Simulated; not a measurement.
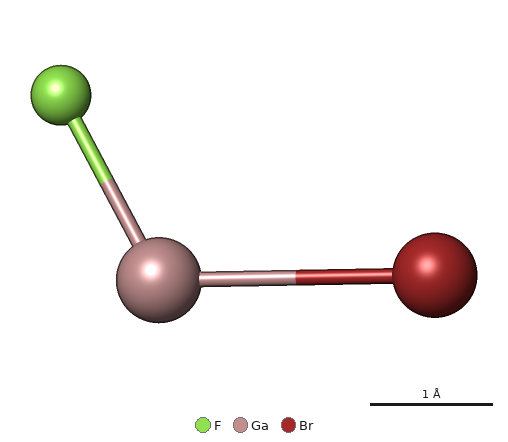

The picture shows the input geometry.

The calculation was set up as follows.

```yaml
crystal:
  periodic: [false, false, false]
  atoms:
    - {symbol: F, position_ang: [-1.459276, 0.303951, -0.776194]}
    - {symbol: Ga, position_ang: [0.020874, 0.686601, 0.092897]}
    - {symbol: Br, position_ang: [1.427501, -1.055354, 0.669997]}
basis:
  gaussian: {orbitals: def2-SVP}
magnetization: {spin_polarized: true, initial_magnetization: 1}
hamiltonian: {xc: {name: PBE}}
md: {timestep: 2 fs, n_steps: 30, ensemble: nvt_nose_hoover, temperature: 300, initial_velocities: maxwell_boltzmann, seed: 745}
```

It was started with:

```sh
dft run in.yaml --threads 2 --pin off --events-out ev --progress --plain --max-ram 32768MiB --backend cpu
```

Result (its end):

```
mean field -125104.62148974 eV, -4597.5100407899 hartree, gradient 1.3e-5 eV, S^2 0.751968; 1 other end points of the search recorded, 0 dependent functions left out
the calculation of the forces begins
reference -125104.62152293 eV, -4597.5100420095 hartree; 38, 37 occupied and 40, 41 virtual orbitals, 848 factors
md step    30: t =    60.00 fs  T =    35.7 K  F+E_penalty+E_count = -125104.62148974 eV  E_kin = 0.004615 eV  conserved = -125104.61889906 eV  (30 SCF iters)
Total energy: -125104.62152293 eV, -4597.5100420095 hartree
Atom 0 at    -1.516627     0.447164    -0.791193 Å, force    -1.012824    -0.263868    -0.594934 eV/Å
Atom 1 at    -0.026228     0.678647     0.065740 Å, force     1.339758    -0.012539     0.744247 eV/Å
Atom 2 at     1.482238    -1.082465     0.697260 Å, force    -0.326934     0.276407    -0.149313 eV/Å
Dipole moment:     0.089689     0.268516     0.081653 e Å
```

The run converged.

The calculation behind this (3 atoms in its input) took 59 s on 2 threads (processor not recorded). The program was a development build.
